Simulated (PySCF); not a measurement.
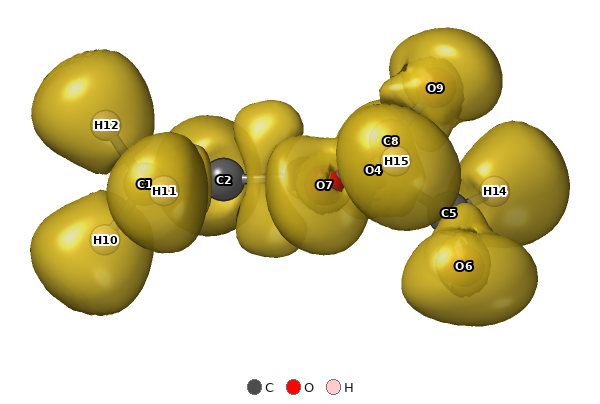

*C5H6O4 (SMILES CC=C(OC=O)OC=O). Isosurface of the electron localisation function at 0.75 (yellow), seen from one side. Only the valence region is drawn (cores and ρ < 0.01 e/Å³ removed).*

Geometry: GFN2-xTB.

Level of theory: CAM-B3LYP/def2-SVPD, SCF density, gas phase in PySCF 2.14.0.

```yaml
atoms:
  - { symbol: C, position_ang: [1.7498, -1.4733, -0.9181] }
  - { symbol: C, position_ang: [1.0897, -0.1417, -0.9935] }
  - { symbol: C, position_ang: [0.0827, 0.2430, -0.2169] }
  - { symbol: O, position_ang: [-0.5082, 1.4772, -0.4047] }
  - { symbol: C, position_ang: [-0.9193, 2.2102, 0.6347] }
  - { symbol: O, position_ang: [-0.7611, 1.9728, 1.7914] }
  - { symbol: O, position_ang: [-0.4021, -0.5690, 0.7880] }
  - { symbol: C, position_ang: [-1.7057, -0.6131, 1.0758] }
  - { symbol: O, position_ang: [-2.5922, -0.0671, 0.4968] }
  - { symbol: H, position_ang: [2.8207, -1.3469, -0.7684] }
  - { symbol: H, position_ang: [1.3427, -2.0634, -0.1031] }
  - { symbol: H, position_ang: [1.6084, -2.0097, -1.8557] }
  - { symbol: H, position_ang: [1.4467, 0.5587, -1.7320] }
  - { symbol: H, position_ang: [-1.4285, 3.0991, 0.2319] }
  - { symbol: H, position_ang: [-1.8279, -1.2688, 1.9521] }
```

Q: Where are the electrons localised?

A: At this value the surface marks out two regions between bonded C–C atoms (shared pairs), six regions around hydrogen nuclei and four regions on O in which the atom's valence shell and bonds are merged.

Values along some short contacts:
C–O (1.19 Å): the ELF peaks at about 0.85 between the atoms (a short, multiple covalent bond). C–C (1.33 Å): the ELF peaks at about 0.90 between the atoms: a multiple bond.

The TDDFT CAM-B3LYP/def2-SVPD run behind this (15 atoms in its input) took 2 min on one thread of Arm Neoverse N1, with a peak memory of 1 GiB. The host was shared with other jobs.
